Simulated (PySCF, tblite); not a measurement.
**C3H13GeNSi3: geometry, infrared bands and NMR shifts**

What infrared bands and NMR shifts should C3H13GeNSi3 (`N#C[CH2][GeH2][Si@H]([SiH3])C[SiH3]`) show?

Programs: tblite 0.8.0 and PySCF 2.14.0, with density-fitted response routines of our own. Each step states its level of theory. These are calculated values for one molecule in the gas phase, unless marked as measured. Atoms are numbered from 0 throughout.

## 1. The starting structure

21 atoms, charge 0, multiplicity 1; geometry from: force field or distance geometry start.

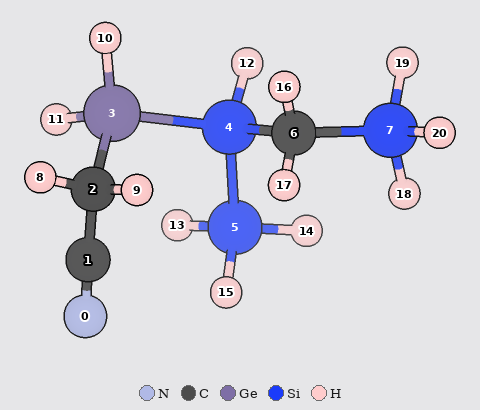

The starting geometry (nitrogen light blue, carbon dark grey, germanium purple, silicon blue, hydrogen pink), atoms numbered.

## 2. Geometry optimisation with GFN2-xTB

The job: settings as JSON, then the geometry in Å.

```
{"job": {"kind": "relax", "xc": "GFN2-xTB", "basis": "xTB"}, "charge": 0, "multiplicity": 1}
N     -3.064100    -0.245000     2.010200
C     -2.832500     0.417800     1.079600
C     -2.510600     1.239500    -0.072400
Ge    -1.728700     0.154100    -1.482400
Si     0.379200    -0.547200    -0.817500
Si     0.184900    -2.023300     0.838100
C      1.357100     0.949200    -0.268100
Si     3.145800     0.480800     0.037500
H     -3.449600     1.700100    -0.455000
H     -1.810900     2.040600     0.219200
H     -1.600800     0.992700    -2.766000
H     -2.628300    -1.090400    -1.747000
H      1.043700    -1.178400    -1.960600
H     -0.730000    -3.093700     0.436000
H      1.507600    -2.586400     1.140500
H     -0.328900    -1.341800     2.049600
H      1.314600     1.728600    -1.049200
H      0.913900     1.340500     0.671500
H      3.216600    -0.515600     1.118900
H      3.716900    -0.085300    -1.192500
H      3.895100     1.680100     0.426900
```

Started as:

```console
> OMP_NUM_THREADS=1 python probes_run.py task.json out
```

The driver reads the jobs from task.json and runs them one after another.

What it wrote:

```text
step      E/eV     max force
  0    -626.10360    2.639
  1    -626.10623    7.002
  2    -626.27108    0.564
  3    -626.29575    0.450
  4    -626.35958    0.493
  5    -626.38957    0.509
  6    -626.42106    0.360
  7    -626.43906    0.307
  8    -626.45625    0.298
  9    -626.47044    0.386
 10    -626.48151    0.342
 11    -626.49030    0.257
 12    -626.49766    0.271
 13    -626.50369    0.196
 14    -626.50871    0.175
 15    -626.51191    0.102
 16    -626.51376    0.090
 17    -626.51526    0.093
 18    -626.51704    0.103
 19    -626.51915    0.110
 20    -626.52104    0.095
 21    -626.52240    0.085
 22    -626.52352    0.103
 23    -626.52479    0.117
 24    -626.52623    0.101
 25    -626.52758    0.088
 26    -626.52877    0.068
 27    -626.53002    0.084
 28    -626.53152    0.098
 29    -626.53304    0.094
 30    -626.53430    0.077
 31    -626.53535    0.078
 32    -626.53629    0.067
 33    -626.53716    0.066
 34    -626.53783    0.054
 35    -626.53832    0.052
 36    -626.53874    0.052
 37    -626.53918    0.050
 38    -626.53958    0.063
 39    -626.53990    0.055
 40    -626.54017    0.036
 41    -626.54044    0.036
 42    -626.54076    0.054
 43    -626.54111    0.059
 44    -626.54146    0.044
 45    -626.54179    0.042
 46    -626.54211    0.044
 47    -626.54245    0.065
 48    -626.54283    0.069
 49    -626.54322    0.052
 50    -626.54359    0.040
 51    -626.54397    0.071
 52    -626.54434    0.078
 53    -626.54467    0.056
 54    -626.54497    0.037
 55    -626.54526    0.037
 56    -626.54556    0.053
 57    -626.54586    0.051
 58    -626.54611    0.034
 59    -626.54630    0.038
 60    -626.54649    0.045
 61    -626.54670    0.041
 62    -626.54688    0.031
 63    -626.54699    0.023
 64    -626.54706    0.020
 65    -626.54713    0.025
 66    -626.54723    0.027
 67    -626.54734    0.026
 68    -626.54744    0.028
 69    -626.54754    0.030
 70    -626.54763    0.028
 71    -626.54774    0.024
 72    -626.54785    0.023
 73    -626.54794    0.027
 74    -626.54802    0.028
 75    -626.54810    0.023
 76    -626.54820    0.022
 77    -626.54831    0.025
 78    -626.54845    0.034
 79    -626.54863    0.047
 80    -626.54885    0.046
 81    -626.54908    0.058
 82    -626.54932    0.043
 83    -626.54950    0.044
 84    -626.54966    0.080
 85    -626.54985    0.089
 86    -626.55020    0.074
 87    -626.55047    0.059
 88    -626.55100    0.066
 89    -626.55154    0.052
 90    -626.55186    0.050
 91    -626.55184    0.173
 92    -626.55211    0.030
 93    -626.55221    0.028
 94    -626.55260    0.040
 95    -626.55288    0.046
 96    -626.55326    0.045
 97    -626.55350    0.037
 98    -626.55367    0.035
 99    -626.55380    0.030
100    -626.55399    0.039
101    -626.55419    0.037
102    -626.55429    0.126
103    -626.55452    0.030
104    -626.55464    0.048
105    -626.55479    0.153
106    -626.55502    0.051
107    -626.55522    0.089
108    -626.55604    0.110
109    -626.55587    0.289
110    -626.55689    0.052
111    -626.55714    0.063
112    -626.55746    0.035
113    -626.55803    0.066
114    -626.55828    0.049
115    -626.55879    0.052
116    -626.55952    0.060
117    -626.56033    0.070
118    -626.56113    0.066
119    -626.56169    0.068
120    -626.56246    0.103
121    -626.56306    0.092
122    -626.56396    0.046
123    -626.56437    0.035
124    -626.56486    0.043
125    -626.56525    0.043
126    -626.56572    0.048
127    -626.56634    0.054
128    -626.56687    0.085
129    -626.56714    0.034
130    -626.56730    0.027
131    -626.56747    0.024
132    -626.56760    0.028
133    -626.56774    0.029
134    -626.56787    0.026
135    -626.56802    0.032
136    -626.56817    0.032
137    -626.56832    0.033
138    -626.56846    0.027
139    -626.56860    0.027
140    -626.56874    0.034
141    -626.56889    0.025
142    -626.56902    0.027
143    -626.56913    0.024
144    -626.56922    0.025
145    -626.56933    0.027
146    -626.56941    0.024
147    -626.56948    0.022
148    -626.56955    0.024
149    -626.56964    0.028
150    -626.56977    0.032
151    -626.56988    0.021
152    -626.56996    0.018
153    -626.57002    0.025
154    -626.57007    0.019
155    -626.57013    0.018
156    -626.57018    0.014
157    -626.57022    0.013
158    -626.57026    0.013
159    -626.57029    0.015
160    -626.57033    0.011
161    -626.57035    0.011
162    -626.57037    0.011
163    -626.57039    0.012
164    -626.57042    0.020
165    -626.57045    0.021
166    -626.57048    0.021
167    -626.57051    0.018
168    -626.57053    0.015
169    -626.57056    0.017
170    -626.57061    0.019
171    -626.57068    0.024
172    -626.57076    0.016
173    -626.57083    0.013
174    -626.57087    0.015
175    -626.57091    0.022
176    -626.57094    0.026
177    -626.57099    0.026
178    -626.57106    0.025
179    -626.57113    0.019
180    -626.57120    0.017
181    -626.57126    0.016
182    -626.57131    0.014
183    -626.57135    0.014
184    -626.57139    0.012
185    -626.57143    0.015
186    -626.57146    0.015
187    -626.57150    0.013
188    -626.57152    0.013
189    -626.57154    0.012
190    -626.57156    0.009
```

The steps of the relaxation: (not every step is listed)

```
step  energy from step 0 (eV)  largest force (eV/Å)
   0                   0.0000                2.6390
   1                  -0.0026                7.0015
   2                  -0.1675                0.5644
   3                  -0.1921                0.4498
   4                  -0.2560                0.4931
   5                  -0.2860                0.5095
   6                  -0.3175                0.3599
   7                  -0.3355                0.3068
   8                  -0.3526                0.2978
  25                  -0.4240                0.0879
  42                  -0.4372                0.0536
  59                  -0.4427                0.0375
  76                  -0.4446                0.0216
  93                  -0.4486                0.0284
 110                  -0.4533                0.0522
 127                  -0.4627                0.0537
 144                  -0.4656                0.0246
 161                  -0.4667                0.0112
 178                  -0.4675                0.0250
 185                  -0.4678                0.0148
 186                  -0.4679                0.0146
 187                  -0.4679                0.0127
 188                  -0.4679                0.0132
 189                  -0.4679                0.0116
 190                  -0.4680                0.0094
```

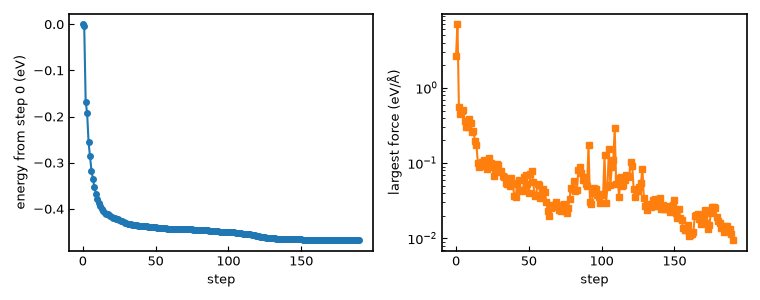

Energy and largest force along the relaxation.

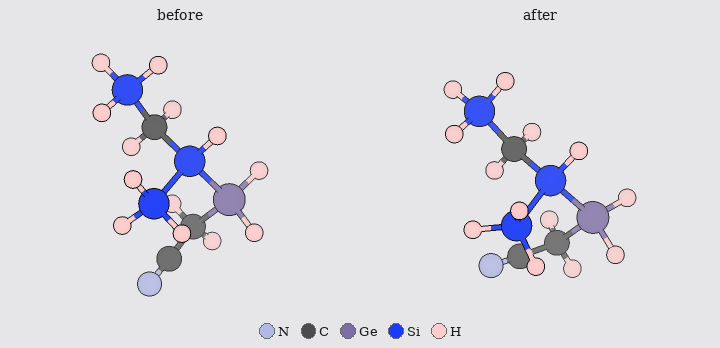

The geometry before (left) and after (right).

Close pairs (by a distance rule), those that changed most:

```
   bond  before (Å)  after (Å)  change (Å)
Si4–Si5       2.227      2.325      +0.099
 C2–Ge3       1.944      2.024      +0.080
Ge3–Si4       2.319      2.385      +0.066
 Si4–C6       1.870      1.908      +0.038
Ge3–H11       1.558      1.521      -0.037
  C1–C2       1.451      1.420      -0.031
 C6–Si7       1.874      1.899      +0.025
  C2–H8       1.114      1.090      -0.024
```

The final coordinates are the input of the step that follows.

## 3. Infrared spectrum with GFN2-xTB

The job: settings as JSON, then the geometry in Å.

```
{"job": {"kind": "ir", "xc": "GFN2-xTB", "basis": "xTB"}, "charge": 0, "multiplicity": 1}
N     -1.866451     0.322733     2.031990
C     -2.204800     0.795841     1.043580
C     -2.539937     1.314902    -0.235461
Ge    -1.736692     0.065611    -1.610116
Si     0.389493    -0.694327    -0.842473
Si     0.148492    -2.323210     0.799228
C      1.269522     0.881775    -0.223921
Si     3.082345     0.653526     0.293157
H     -3.622260     1.378243    -0.344840
H     -2.116300     2.315032    -0.340852
H     -1.955171     0.854811    -2.897217
H     -2.812816    -1.000554    -1.750460
H      1.096948    -1.122109    -2.065895
H     -1.212994    -2.865418     0.793526
H      1.055855    -3.447962     0.538553
H      0.452276    -1.816135     2.134252
H      1.217629     1.652472    -0.995651
H      0.712812     1.268614     0.631814
H      3.152785    -0.342956     1.362381
H      3.854790     0.193340    -0.862566
H      3.625557     1.932712     0.758164
```

What it wrote:

```text
mode    cm-1     km/mol
  1      23.9      0.91
  2      37.4      4.43
  3      49.8      0.32
  4      57.3      1.82
  5      75.8      2.83
  6      82.5      1.00
  7      86.0      2.86
  8      99.2      5.09
  9     125.3      4.81
 10     162.6      0.65
 11     168.7      0.65
 12     273.6     12.17
 13     319.0     37.56
 14     370.2      1.31
 15     412.8      2.99
 16     430.9     26.62
 17     449.0     12.99
 18     455.8      3.32
 19     494.3     22.73
 20     514.3     50.75
 21     541.3     22.89
 22     568.1    176.65
 23     590.4     40.69
 24     611.6    420.31
 25     650.7    108.11
 26     683.0     86.61
 27     717.5    241.45
 28     748.7    147.12
 29     767.6    314.67
 30     781.7    167.57
 31     787.9    274.40
 32     791.1     90.43
 33     798.4    550.07
 34     804.4     25.11
 35     813.5    191.11
 36     872.2    279.25
 37    1015.1      5.20
 38    1017.0      3.40
 39    1057.3      5.58
 40    1115.6     62.51
 41    1130.3     97.74
 42    1401.3      7.34
 43    1447.2      0.33
 44    1794.6    532.01
 45    1882.4    620.35
 46    2120.4    239.44
 47    2210.4    272.83
 48    2234.3    307.86
 49    2247.4    361.37
 50    2257.8    282.23
 51    2263.8    190.16
 52    2285.4    260.49
 53    2381.0    256.67
 54    2950.3     24.82
 55    2955.8     20.96
 56    2962.7     11.21
 57    2974.0      8.27
```

Which atoms move in the most intense modes:

```
cm⁻¹  km/mol                                   atoms
 612   420.3                      H12 56 %, H10 16 %
 768   314.7            H15 26 %, H13 24 %, H14 14 %
 798   550.1  H20 21 %, H19 21 %, H18 18 %, H14 10 %
1795   532.0                      H10 70 %, H11 29 %
1882   620.4                      H11 70 %, H10 28 %
2234   307.9                                H13 95 %
2247   361.4                                H20 92 %
2258   282.2                                H19 86 %
```

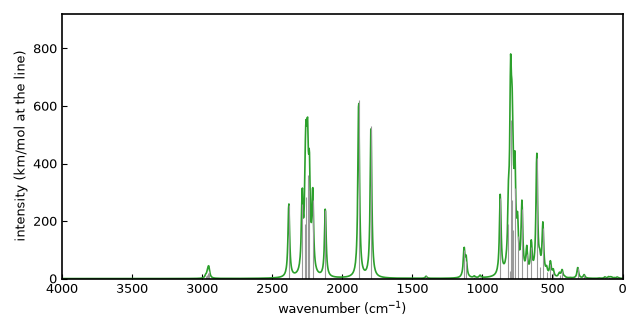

The infrared spectrum from these modes, unscaled. Lines are broadened to a width of 14 cm⁻¹ (Lorentzian).

## 4. Shielding tensors: PBE0/pcSseg-1

The job, as its differences from that of step 3:

```diff
@@ -1,2 +1,2 @@
-{"job": {"kind": "ir", "xc": "GFN2-xTB", "basis": "xTB"}, "charge": 0, "multiplicity": 1}
+{"job": {"kind": "nmr", "xc": "PBE0", "basis": "pcSseg-1"}, "charge": 0, "multiplicity": 1}
 N     -1.866451     0.322733     2.031990
```

With the program's defaults for keys left out, this is: GIAO PBE0/pcSseg-1 NMR shielding, non-relativistic, gas phase.

What it wrote:

```text
coarse grid: 79448 points
cycle   1  E = -3121.1445349310  dE = -2.954e-01  |g| = 9.682e-01  |ddm| = 4.228e+00
cycle   2  E = -3120.9859676583  dE =  1.586e-01  |g| = 1.245e+00  |ddm| = 1.436e+00
cycle   3  E = -3121.2141963982  dE = -2.282e-01  |g| = 3.912e-01  |ddm| = 1.100e+00
cycle   4  E = -3121.2455017933  dE = -3.131e-02  |g| = 8.811e-02  |ddm| = 2.843e-01
cycle   5  E = -3121.2468575738  dE = -1.356e-03  |g| = 1.770e-02  |ddm| = 8.369e-02
cycle   6  E = -3121.2469482769  dE = -9.070e-05  |g| = 4.751e-03  |ddm| = 2.526e-02
cycle   7  E = -3121.2469528175  dE = -4.541e-06  |g| = 1.245e-03  |ddm| = 5.101e-03
final grid: 163272 points
cycle   8  E = -3121.2470813416  dE =  2.317e-08  |g| = 1.522e-03  |ddm| = 3.860e-03
cycle   9  E = -3121.2470808407  dE =  5.009e-07  |g| = 2.216e-03  |ddm| = 3.252e-03
cycle  10  E = -3121.2470818086  dE = -9.678e-07  |g| = 4.692e-04  |ddm| = 1.839e-03
cycle  11  E = -3121.2470818572  dE = -4.858e-08  |g| = 6.906e-05  |ddm| = 3.704e-04
cycle  12  E = -3121.2470818581  dE = -9.782e-10  |g| = 8.497e-06  |ddm| = 7.437e-05
converged SCF energy = -3121.2470818581

GIAO shielding tensors (ppm)
atom      isotropic    diamagn.    paramagn.     s11        s22        s33       span
  0 N      -26.042     341.631    -367.673   -199.322   -166.028    287.224    486.546
  1 C       59.096     266.163    -207.066    -63.186    -49.546    290.021    353.207
  2 C      191.771     258.401     -66.630    181.951    187.464    205.899     23.947
  3 Ge    1548.673    2758.424   -1209.752   1442.658   1544.514   1658.846    216.188
  4 Si     425.712     882.962    -457.250    392.646    405.291    479.199     86.553
  5 Si     459.381     881.643    -422.261    445.039    461.415    471.690     26.651
  6 C      200.394     261.313     -60.918    191.744    196.146    213.293     21.549
  7 Si     421.219     879.881    -458.663    392.307    403.911    467.438     75.131
  8 H       29.989      28.282       1.707     24.383     26.933     38.650     14.267
  9 H       30.136      32.316      -2.180     26.243     26.955     37.210     10.967
 10 H       27.367      30.496      -3.128     20.776     21.913     39.413     18.637
 11 H       27.516      30.933      -3.417     21.480     22.036     39.032     17.552
 12 H       27.487      30.870      -3.383     23.808     25.571     33.081      9.273
 13 H       27.972      30.438      -2.466     23.739     27.074     33.102      9.363
 14 H       27.995      29.630      -1.635     24.201     25.377     34.407     10.207
 15 H       27.772      30.868      -3.096     24.824     26.153     32.340      7.516
 16 H       31.727      34.047      -2.321     25.042     30.867     39.270     14.228
 17 H       31.379      37.050      -5.671     24.781     31.094     38.261     13.479
 18 H       27.733      29.343      -1.610     23.481     27.465     32.254      8.773
 19 H       27.799      28.924      -1.125     24.082     26.079     33.235      9.153
 20 H       27.469      28.490      -1.021     23.400     25.011     33.995     10.595
```

It took 2 min on 1 thread of Arm Neoverse N1, shared host; peak memory 1.1 GiB.

Shifts follow as δ = σ(reference) − σ, with reference shieldings (ppm) from runs at the same level and on the same kind of geometry: 1H TMS 31.72, 13C TMS 186.9, 29Si TMS 349.2, 15N NH3 267.7, 73Ge GeMe4 1331. The references are single molecules in the gas phase, so shifts against H2O, NH3, PH3, H3PO4 or CFCl3 are not on the usual liquid scales and can be off by tens of ppm. Atoms listed in one row are averaged.

```
        atoms                                          environment  σ (ppm)  δ (ppm)
           C1                                       nitrile carbon     59.1    127.8
           C2                 sp3 CH2 bonded to Ge, α to a nitrile    191.8     -4.8
           C6                               sp3 CH2 bonded to 2 Si    200.4    -13.5
          H10              hydrogen on a germanium bonded to C, Si    27.37     4.35
          H12            hydrogen on a silicon bonded to C, Ge, Si    27.49     4.23
          H11              hydrogen on a germanium bonded to C, Si    27.52     4.20
H18, H19, H20                    hydrogen on a silicon bonded to C    27.67     4.05
H13, H14, H15                   hydrogen on a silicon bonded to Si    27.91     3.80
           H8  hydrogen on an sp3 CH2 bonded to Ge, α to a nitrile    29.99     1.73
           H9  hydrogen on an sp3 CH2 bonded to Ge, α to a nitrile    30.14     1.58
          H17                hydrogen on an sp3 CH2 bonded to 2 Si    31.38     0.34
          H16                hydrogen on an sp3 CH2 bonded to 2 Si    31.73    -0.01
           N0                                     nitrile nitrogen    -26.0    293.8
          Ge3                       germanium bonded to C, Si, 2 H     1549     -218
          Si7                             silicon bonded to C, 3 H    421.2    -72.1
          Si4                       silicon bonded to C, Ge, Si, H    425.7    -76.6
          Si5                            silicon bonded to Si, 3 H    459.4   -110.2
```

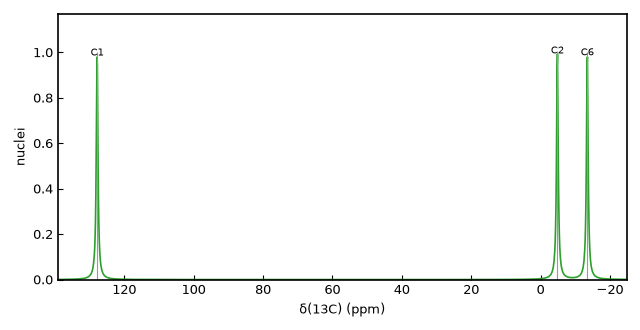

13C lines at the computed shifts, without couplings. Lines are broadened to a width of 0.57 ppm (Lorentzian).

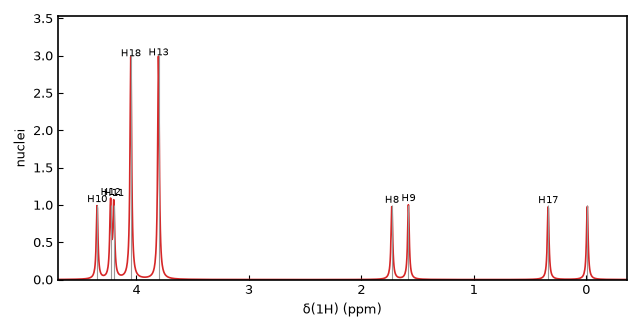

1H lines at the computed shifts, without couplings. Lines are broadened to a width of 0.02 ppm (Lorentzian).

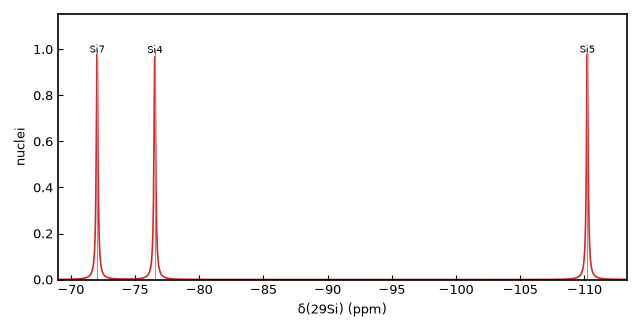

29Si lines at the computed shifts, without couplings. Lines are broadened to a width of 0.15 ppm (Lorentzian).

Charges from the same density, by scheme (e):

```
atoms  Mulliken    IAO  Hirshfeld  ESP fit
   N0     -0.28  -0.28      -0.23    -0.48
   C1      0.06   0.14       0.08     0.36
   C2     -0.43  -0.53      -0.13    -0.37
  Ge3      0.02   0.36       0.25     0.22
  Si4      0.28   0.35       0.20     0.17
  Si5      0.24   0.31       0.21     0.21
   C6     -0.86  -0.80      -0.24    -0.41
  Si7      0.50   0.61       0.32     0.40
```

IAO charges:

N0 -0.28; C1 0.14; C2 -0.53; Ge3 0.36; Si4 0.35; Si5 0.31; C6 -0.80; Si7 0.61; H8 0.19; H9 0.18; H10 -0.07; H11 -0.08; H12 -0.09; H13 -0.09; H14 -0.10; H15 -0.08; H16 0.16; H17 0.17; H18 -0.12; H19 -0.12; H20 -0.11

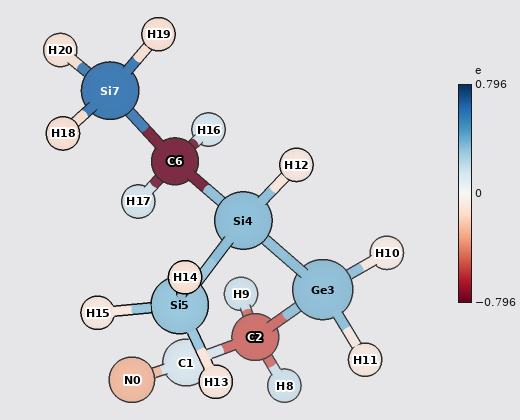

IAO charges, as colours on the atoms.

Mayer bond orders: N0–C1 2.96, C1–C2 1.03, C2–Ge3 0.84, Ge3–Si4 0.89, Si4–Si5 0.89, Si4–C6 0.89, C6–Si7 0.91.

## 5. Summary of results

```
                                                              quantity                                                      value
                             strongest single infrared mode (GFN2-xTB)                                      1882 cm⁻¹, 620 km/mol
                                          zero-point energy (GFN2-xTB)                                              82.8 kcal/mol
                                13C shifts against TMS (PBE0/pcSseg-1)                                     127.8, -4.8, -13.5 ppm
1H shifts against TMS (PBE0/pcSseg-1, means over atoms taken as alike)  4.35, 4.23, 4.20, 4.05, 3.80, 1.73, 1.58, 0.34, -0.01 ppm
                                15N shifts against NH3 (PBE0/pcSseg-1)                                                  293.8 ppm
                             73Ge shifts against GeMe4 (PBE0/pcSseg-1)                                                   -218 ppm
                               29Si shifts against TMS (PBE0/pcSseg-1)                                   -72.1, -76.6, -110.2 ppm
```

Over 190 steps the energy fell by 0.468 eV; of the close pairs, Si4–Si5 changed most, 2.227 to 2.325 Å. No mode is imaginary among the 57: a minimum at this level. The strongest single mode, at 1882 cm⁻¹, moves mainly H11. Unscaled tight-binding wavenumbers are off by several per cent, some by more. Its intensities can rank the bands wrongly. At PBE0/pcSseg-1: Shielding is most anisotropic at N0 (span 487 ppm, paramagnetic term -368 ppm). Spin-orbit coupling is left out, which matters for shieldings and couplings at and beside the heavy atoms.
